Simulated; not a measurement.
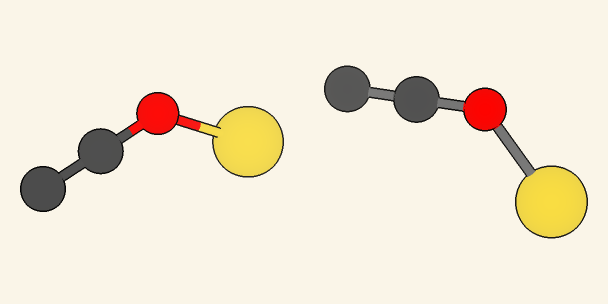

The same structure drawn twice, from different directions. Colours: carbon dark grey, oxygen red, sodium yellow.

The species has charge −1 and is a spin singlet. Computed geometry: PBE0-D4/def2-TZVPD optimisation. No frequency run is at hand to confirm it as a minimum.

Description:

The species is C₂NaO⁻. The point group is Cs. All atoms lie on one plane. Coordination: 1 C linear; 1 O bent.

Cost: the PBE0-D4/def2-TZVPD run behind this (4 atoms in its input) took 62 s of wall time on 2 threads of Arm Neoverse V1. The host was shared with other jobs. The program was a development build.
